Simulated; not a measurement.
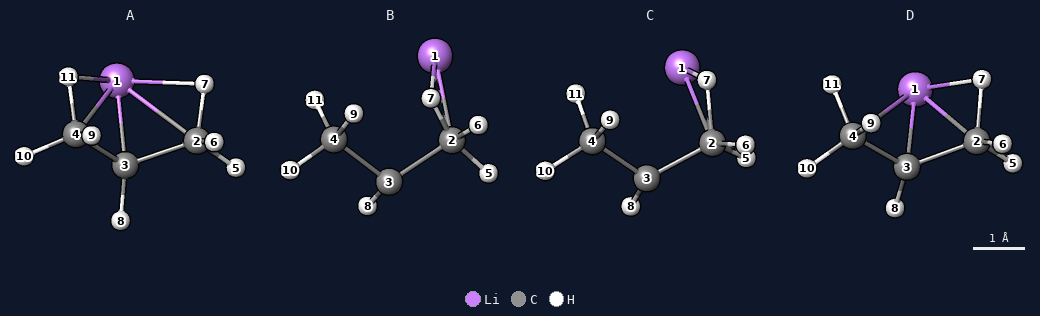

4 geometries from one relaxation of C3H7Li, in shuffled order. A ball-and-stick model, seen at a tilt.



Theory: RKS PBE-D4/def2-SVP. Settings: force threshold 0.03 eV/Å; at most 250 steps.

> Order the frames from highest to lowest energy.

B, C, D, A. They are steps 0, 4, 8, 19, at +416.0 kJ/mol, +132.2 kJ/mol, +37.4 kJ/mol relative to the last. Over 16 accepted moves (19 points after the start) the energy falls by 416.0 kJ/mol. Largest force component: 3.6 eV/Å at the start, 0.0025 eV/Å at the end. The line search rejected the trial steps at points 12, 15, 17 of the run, counted from 0. The atom that moves furthest after the best rigid fit is Li1 (1.25 Å). By element the largest moves are Li 1.25 Å, H 0.91 Å, C 0.56 Å. Among the contacts that change: Li1–C3 2.995 → 1.869 Å, Li1–C4 3.324 → 2.265 Å, Li1–H11 2.887 → 1.937 Å, Li1–C2 1.989 → 2.266 Å. New bonds form: Li1–C3 (3.00 → 1.87 Å), Li1–C4 (3.32 → 2.27 Å), Li1–H11 (2.89 → 1.94 Å). Bond angles that change, for instance: Li1–C2–C3 116.2° → 55.0°, H5–C2–H7 161.5° → 105.0°, H6–C2–H7 63.9° → 100.6°.

Time and hardware: the run behind this (11 atoms in its input) needed 27 s on 2 threads of AMD EPYC 7B13. Command: `dft run in.yaml --threads 2 --pin off --events-out ev --progress --plain --max-ram 4352MiB`. The host was shared with other jobs. The program was a development build.
